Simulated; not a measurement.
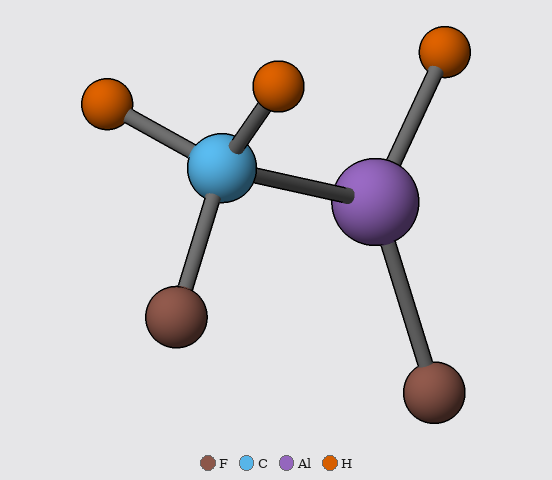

Harmonic vibrations computed with RKS PBE0-D4/def2-TZVP at a stationary point of the same level.

Q: Minimum or transition state?

A: A minimum: no imaginary frequency, and the lowest mode lies at 63 cm⁻¹.

Q: List the wavenumbers.

A: 15 modes: 63, 115, 340, 388, 547, 665, 680, 863, 1061, 1244, 1280, 1450, 1956, 3007, 3049 cm⁻¹.

The PBE0-D4/def2-TZVP vibrational analysis behind this (7 atoms in its input) needed 79 s of wall time on 2 threads of Arm Neoverse V1. The host was shared, and the program was a development build.
